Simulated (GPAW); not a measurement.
## Run report: PH3O, solvation calculation (part 2 of 2)

Continued. System: PH3O. Method: BLYP/sz(dzp), scalar-relativistic datasets, continuum, electrostatics alone, water's cavity solvent toluene (GPAW 26.7.0). The geometry comes from this level: GFN2-xTB.

Geometry of the input (Å):
```
O  -1.3820  -0.3283  0.5330
P  -0.0585  -0.0146  0.0225
H  0.8071  0.5649  0.9394
H  0.6637  -1.0983  -0.4549
H  -0.0302  0.8764  -1.0400
```

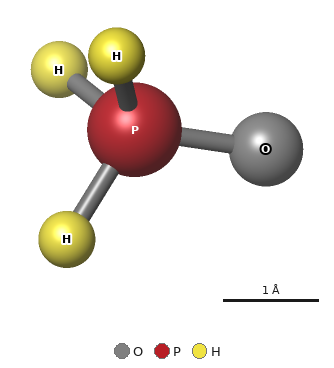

**Figure 1.** The input geometry (ball-and-stick view, seen at a tilt).

**What the program printed, continued**
```
-----------------------------------------------------------
Basic WFS set positions:             0.000     0.000   0.0% |
Basis functions set positions:       0.002     0.002   0.0% |
LCAO WFS Initialize:                 1.102     0.035   0.3% |
 Hamiltonian:                        1.067     0.000   0.0% |
  Atomic:                            0.042     0.000   0.0% |
   XC Correction:                    0.042     0.042   0.3% |
  Calculate atomic Hamiltonians:     0.001     0.001   0.0% |
  Communicate:                       0.000     0.000   0.0% |
  Hartree integrate/restrict:        0.041     0.041   0.3% |
  Initialize Hamiltonian:            0.000     0.000   0.0% |
  Poisson:                           0.240     0.016   0.1% |
   Communicate from 1D:              0.025     0.025   0.2% |
   Communicate from 2D:              0.029     0.029   0.2% |
   Communicate to 1D:                0.030     0.030   0.2% |
   Communicate to 2D:                0.025     0.025   0.2% |
   FFT 1D:                           0.033     0.033   0.2% |
   FFT 2D:                           0.082     0.082   0.6% |
  XC 3D grid:                        0.733     0.733   5.4% |-|
  vbar:                              0.009     0.009   0.1% |
P tci:                               0.002     0.002   0.0% |
SCF-cycle:                          10.176     0.003   0.0% |
 Density:                            0.769     0.000   0.0% |
  Atomic density matrices:           0.003     0.003   0.0% |
  Mix:                               0.738     0.738   5.5% |-|
  Multipole moments:                 0.001     0.001   0.0% |
  Normalize:                         0.004     0.004   0.0% |
  Pseudo density:                    0.023     0.003   0.0% |
   Calculate density matrix:         0.000     0.000   0.0% |
   Construct density:                0.019     0.019   0.1% |
   Symmetrize density:               0.000     0.000   0.0% |
 Hamiltonian:                        9.374     0.000   0.0% |
  Atomic:                            0.381     0.004   0.0% |
   XC Correction:                    0.377     0.377   2.8% ||
  Calculate atomic Hamiltonians:     0.008     0.008   0.1% |
  Communicate:                       0.000     0.000   0.0% |
  Hartree integrate/restrict:        0.267     0.267   2.0% ||
  Poisson:                           2.151     0.116   0.9% |
   Communicate from 1D:              0.235     0.235   1.7% ||
   Communicate from 2D:              0.278     0.278   2.1% ||
   Communicate to 1D:                0.273     0.273   2.0% ||
   Communicate to 2D:                0.235     0.235   1.7% ||
   FFT 1D:                           0.291     0.291   2.2% ||
   FFT 2D:                           0.723     0.723   5.4% |-|
  XC 3D grid:                        6.499     6.499  48.1% |------------------|
  vbar:                              0.067     0.067   0.5% |
 LCAO eigensolver:                   0.031     0.000   0.0% |
  Calculate projections:             0.000     0.000   0.0% |
  DenseAtomicCorrection:             0.001     0.001   0.0% |
  Distribute overlap matrix:         0.000     0.000   0.0% |
  Orbital Layouts:                   0.002     0.002   0.0% |
  Potential matrix:                  0.028     0.028   0.2% |
ST tci:                              0.001     0.001   0.0% |
Set symmetry:                        0.000     0.000   0.0% |
TCI: Evaluate splines:               0.025     0.025   0.2% |
mktci:                               0.001     0.001   0.0% |
Other:                               2.194     2.194  16.2% |-----|
-----------------------------------------------------------
Total:                                        13.502 100.0%

Memory usage: 744.94 MiB
System changes: positions, numbers, cell, pbc, initial_charges, initial_magmoms

Initialize ...

species:
  O:
    name:    Oxygen
    Z:       8.0
    valence: 6
    core:    2
    charge:  0.0  # [|e|]
    file:    O.BLYP
    compensation charges:
      type: gauss
      rc: 0.21  # [Å]
      lmax: 2
    cutoffs:
      filter: 1.17  # [Å]
      core: 0.83  # [Å]
    projectors
    | kind |    occ | energy [eV] | rcut [Å] |
    |------|--------|-------------|----------|
    |   2s |  2.000 |     -23.831 |    0.688 |
    |   2p |  4.000 |      -9.023 |    0.598 |
    |    s |        |       3.380 |    0.688 |
    |    p |        |      18.189 |    0.598 |
    |    d |        |       0.000 |    0.619 |

    LCAO basis set for O:
      Name: sz(dzp)
      File: O.dzp.basis.gz
      Number of radial functions: 2
      Number of spherical harmonics: 4
        l=0, rc=4.3438 Bohr: 2s-sz confined orbital
        l=1, rc=5.3906 Bohr: 2p-sz confined orbital
      Number of RI-basis functions 0

  P:
    name:    Phosphorus
    Z:       15.0
    valence: 5
    core:    10
    charge:  0.0  # [|e|]
    file:    P.BLYP
    compensation charges:
      type: gauss
      rc: 0.30  # [Å]
      lmax: 2
    cutoffs:
      filter: 1.69  # [Å]
      core: 1.81  # [Å]
    projectors
    | kind |    occ | energy [eV] | rcut [Å] |
    |------|--------|-------------|----------|
    |   3s |  2.000 |     -13.831 |    0.953 |
    |   3p |  3.000 |      -5.357 |    0.953 |
    |    s |        |      13.380 |    0.953 |
    |    p |        |      21.855 |    0.953 |
    |    d |        |       0.000 |    0.953 |

    LCAO basis set for P:
      Name: sz(dzp)
      File: P.dzp.basis.gz
      Number of radial functions: 2
      Number of spherical harmonics: 4
        l=0, rc=6.0938 Bohr: 3s-sz confined orbital
        l=1, rc=7.7031 Bohr: 3p-sz confined orbital
      Number of RI-basis functions 0

  H:
    name:    Hydrogen
    Z:       1.0
    valence: 1
    core:    0
    charge:  0.0  # [|e|]
    file:    H.BLYP
    compensation charges:
      type: gauss
      rc: 0.15  # [Å]
      lmax: 2
    cutoffs:
      filter: 0.85  # [Å]
      core: 0.53  # [Å]
    projectors
    | kind |    occ | energy [eV] | rcut [Å] |
    |------|--------|-------------|----------|
    |   1s |  1.000 |      -6.535 |    0.476 |
    |    s |        |      20.676 |    0.476 |
    |    p |        |       0.000 |    0.476 |

    LCAO basis set for H:
      Name: sz(dzp)
      File: H.dzp.basis.gz
      Number of radial functions: 1
      Number of spherical harmonics: 1
        l=0, rc=6.4219 Bohr: 1s-sz confined orbital
      Number of RI-basis functions 0

Reference energy: -11388.423327  # eV

Spin-paired calculation

Convergence criteria:
 Maximum [total energy] change in last 3 cyles: 0.0005 eV / valence electron
 Maximum integral of absolute [dens]ity change: 0.0001 electrons / valence electron
 Maximum integral of absolute [eigenst]ate change: 4e-08 eV^2 / valence electron
 Maximum number of scf [iter]ations: 60
 (Square brackets indicate name in SCF output, whereas a 'c' in
 the SCF output indicates the quantity has converged.)

Symmetries present (total): 1

  ( 1  0  0)
  ( 0  1  0)
  ( 0  0  1)

1 k-point (Gamma)
1 k-point in the irreducible part of the Brillouin zone
       k-points in crystal coordinates                weights
   0:     0.00000000    0.00000000    0.00000000          1/1

Wave functions: LCAO
  Diagonalizer: Serial LAPACK
  Atomic Correction: dense with blas
  Data-type: float

Occupation numbers: # Zero width

Eigensolver
   LCAO using direct dense diagonalizer

Densities:
  Coarse grid: 80*80*80 grid
  Fine grid: 160*160*160 grid
  Total Charge: 0.000000

Density mixing:
  Method: separate
  Backend: msr1
  Linear mixing parameter: 0.05
  old densities: 10
  Width of damping distribution: 1.1
  Damping of long wavelength oscillations: 1  # (no daming)

Hamiltonian:
  XC and Coulomb potentials evaluated on a 160*160*160 grid
  Using the BLYP Exchange-Correlation functional
  Interpolation: tri-quintic (5. degree polynomial)
  Poisson solver: Jacobi weighted FD solver with dielectric and 6 multi-grid levels
    Coarsest grid: 5 x 5 x 5 points
    Stencil: Weighted Finite Difference Operator
      6*3+1=19 point O(h^6) finite-difference Laplacian
      Finite-difference x-derivative with O(h^6) error (6 points)
      Finite-difference y-derivative with O(h^6) error (6 points)
      Finite-difference z-derivative with O(h^6) error (6 points)
    Max iterations: 1000
    Tolerance: 2.000000e-10

  Solvation:
    Cavity:  EffectivePotentialCavity
      Surface Calculator: GradientSurface with 3 nn
      Volume Calculator: None
      EffectivePotentialCavity
        Potential: Power12Potential
          u0: 0.18eV
          pbc_cutoff: 1e-06
          tiny: 1e-10
        temperature: 298.15K    Dielectric:
      Type: LinearDielectric
      Solvent dielectric constant: 2.37
XC parameters: BLYP with 2 nearest neighbor stencil

Memory estimate:
  Process memory now: 744.94 MiB
  Calculator: 1088.60 MiB
    Density: 179.57 MiB
      Arrays: 99.53 MiB
      Localized functions: 4.82 MiB
      Mixer: 75.23 MiB
    Hamiltonian: 906.63 MiB
      Arrays: 65.10 MiB
      XC: 0.00 MiB
      Poisson: 74.48 MiB
      vbar: 0.36 MiB
      Solvation: 766.69 MiB
    Wavefunctions: 2.39 MiB
      C [qnM]: 0.00 MiB
      S, T [2 x qmm]: 0.00 MiB
      P [aqMi]: 0.00 MiB
      BasisFunctions: 2.39 MiB
      Eigensolver: 0.00 MiB

Total number of cores used: 1

Number of atoms: 5
Number of atomic orbitals: 11
Number of bands in calculation: 11
Number of valence electrons: 14
Bands to converge: occupied

... initialized

Initializing position-dependent things.

Solvation position-dependent initialization:
  Atomic radii for Power12Potential:
    Type    Radius   No. of atoms
       H     1.090     3
       O     1.520     1
       P     1.800     1

Density initialized from atomic densities
          .----------------------------------.
         /|                                  |
        / |                                  |
       /  |                                  |
      /   |                                  |
     /    |                                  |
    /     |                                  |
   /      |                                  |
  /       |                                  |
 *        |                                  |
 |        |                                  |
 |        |                                  |
 |        |               H                  |
 |        |         O   P                    |
 |        |             H                    |
 |        |              H                   |
 |        |                                  |
 |        |                                  |
 |        .----------------------------------.
 |       /                                  /
 |      /                                  /
 |     /                                  /
 |    /                                  /
 |   /                                  /
 |  /                                  /
 | /                                  /
 |/                                  /
 *----------------------------------*

Atomic positions and initial magnetic moments

Positions:
   0 O      6.105490    6.982700    7.783245    ( 0.0000,  0.0000,  0.0000)
   1 P      7.428940    7.296320    7.272825    ( 0.0000,  0.0000,  0.0000)
   2 H      8.294510    7.875830    8.189695    ( 0.0000,  0.0000,  0.0000)
   3 H      8.151110    6.212650    6.795405    ( 0.0000,  0.0000,  0.0000)
   4 H      7.457200    8.187350    6.210305    ( 0.0000,  0.0000,  0.0000)

Unit cell:
           periodic     x           y           z      points  spacing
  1. axis:    no    14.400000    0.000000    0.000000    80     0.1800
  2. axis:    no     0.000000   14.400000    0.000000    80     0.1800
  3. axis:    no     0.000000    0.000000   14.400000    80     0.1800

  Lengths:  14.400000  14.400000  14.400000
  Angles:   90.000000  90.000000  90.000000

Effective grid spacing dv^(1/3) = 0.1800

iter:   1 00:00:23   -15.863660        c
iter:   2 00:00:28   -14.902807        c -0.76
iter:   3 00:00:34   -11.609346        c -0.80
iter:   4 00:00:40   -11.285071        c -1.22
iter:   5 00:00:45   -11.191991        c -1.55
iter:   6 00:00:50   -11.189147        c -2.03
iter:   7 00:00:55   -11.183870        c -2.17
iter:   8 00:00:58   -11.183790c       c -2.89
iter:   9 00:01:01   -11.183691c       c -3.02
iter:  10 00:01:03   -11.183610c       c -4.34c

Converged after 10 iterations.

Dipole moment: (0.513783, 0.121133, -0.198081) |e|*Ang

Energy contributions relative to reference atoms: (reference = -11388.423327)

Kinetic:        +22.246489
Potential:      -16.420798
External:        +0.000000
XC:             -17.150352
Entropy (-ST):   +0.000000
Local:           +0.141051
--------------------------
Free energy:    -11.183610
Extrapolated:   -11.183610

Solvation cavity surface area: 81.73433
Solvation cavity volume: not calculated (no calculator defined)
 Band  Eigenvalues  Occupancy
    0    -26.25253    2.00000
    1    -18.17124    2.00000
    2    -12.68212    2.00000
    3    -12.67325    2.00000
    4     -8.73028    2.00000
    5     -6.58695    2.00000
    6     -6.58664    2.00000
    7      0.29777    0.00000
    8      1.48862    0.00000
    9      1.50853    0.00000
   10      2.51539    0.00000

Fermi level: -3.14444

Gap: 6.884 eV
Transition (v -> c):
  (s=0, k=0, n=6, [0.00, 0.00, 0.00]) -> (s=0, k=0, n=7, [0.00, 0.00, 0.00])
No difference between direct/indirect transitions
Electrostatic solvation energy: -2.96 kcal/mol
Dipole 2.466 D in gas, 2.708 D in solution
```

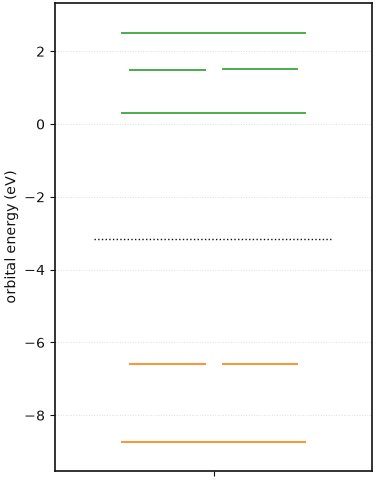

**Figure 2.** Orbital energies near the frontier; the dotted line parts filled from empty levels, and levels within 0.02 eV of each other stand side by side. Highest filled −6.59 eV, lowest empty 0.30 eV, 6.89 eV apart.

**Key numbers**

| quantity | value |
| --- | --- |
| outcome | converged |
| energy relative to the program's reference atoms | −11.1836 eV |
| basis functions | 11 |
| HOMO | −6.59 eV |
| LUMO | 0.30 eV |
| dipole moment | 2.71 D |
| hardware | 1 thread of Arm Neoverse V2, 24 GiB of memory available, shared host |
| wall time | 64 s |
| peak memory | 1.4 GiB |

**Notes**

Settings chosen away from the usual ones: vacuum set to 6.0 (from 4.5). Further notes kept with the run: datasets made with stock radii, not tested.
